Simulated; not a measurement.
# HfO₂: phonon dispersion

HfO₂ in the trigonal space group P3̄m1, with a = 3.219 Å and c = 5.219 Å. The plot shows phonons computed with PBEsol by linear response on a 3 × 3 × 2 mesh of wavevectors (a plane-wave cutoff of 420 eV and 9 × 9 × 4 k-points), at the computed lattice constants.

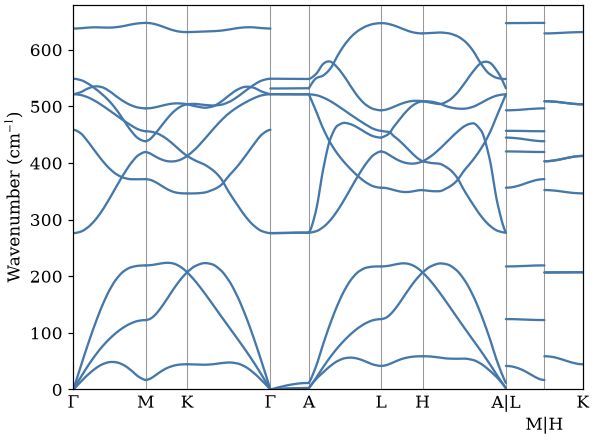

Nine branches are drawn, three for each of the three atoms of the primitive cell. Between 224 and 276 cm⁻¹ there are no modes; this gap parts the acoustic from the optical branches on these lines. The zero-point energy comes to 66 meV per atom. The LO–TO splitting is included. It puts the highest mode at Γ, approached from M, at 637 cm⁻¹; without it all modes there would lie at 549 cm⁻¹ or below. The splitting depends on the direction from which Γ is reached, so some branches jump there.

```
     point                            frequencies (cm⁻¹)
Γ (from M)        0.0 (3×), 276, 459, 522 (2×), 549, 637
         M  16.8, 123, 219, 372, 419, 438, 456, 496, 647
         K  44.6, 207 (2×), 346, 412 (2×), 504 (2×), 631
         A  2.5 (2×), 11.5, 277 (2×), 521 (2×), 532, 548
         L  41.6, 124, 217, 356, 420, 445, 457, 493, 647
         H  58.7, 207 (2×), 352, 403 (2×), 509 (2×), 629
```

The structure was drawn up for calculations; no measured crystal of this kind stands behind it.

Cost of the run (DFPT phonons, PBEsol, HfO2, 3 atoms, k-mesh 9×9×4, cutoff 420 eV, q-mesh 3×3×2): 93 s of wall time on 4 threads of Arm Neoverse V2, shared host.
